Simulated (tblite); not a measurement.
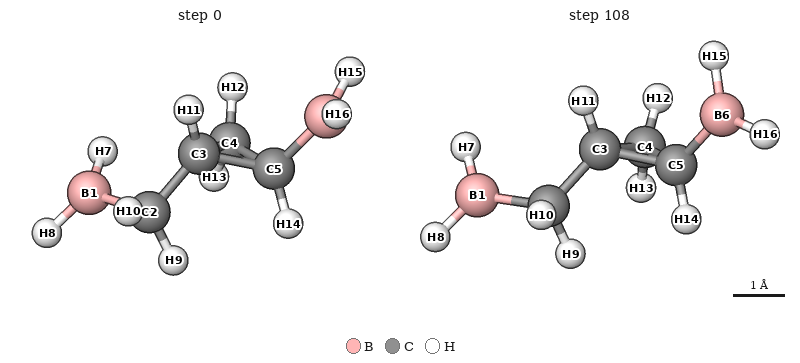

The structure of C$_{4}$H$_{10}$B$_{2}$ before (left) and after (right) a relaxation, at one scale.

A ball-and-stick model, seen from a free direction.

Computed with GFN2-xTB geometry optimisation, gas phase (tblite). 

### What changed between the two?

The largest move after the best rigid fit is that of H15, 1.08 Å. By element the largest moves are H 1.08 Å, C 0.34 Å, B 0.28 Å. Some distances before and after: B1–C2 1.618 → 1.571 Å, C5–B6 1.578 → 1.532 Å, C4–H12 1.124 → 1.079 Å, C4–C5 1.493 → 1.526 Å. Bond angles that change, for instance: B1–C2–C3 105.0° → 116.4°, H9–C2–H10 114.5° → 104.3°, C3–C4–H12 111.9° → 119.0°. Groups turn about C5–B6 by about 65°, C2–C3 by about 30°. The energy falls by 0.800 eV in 108 geometry steps. Cost: 0.55 s on 1 thread of Arm Neoverse V1, with other jobs on the host.
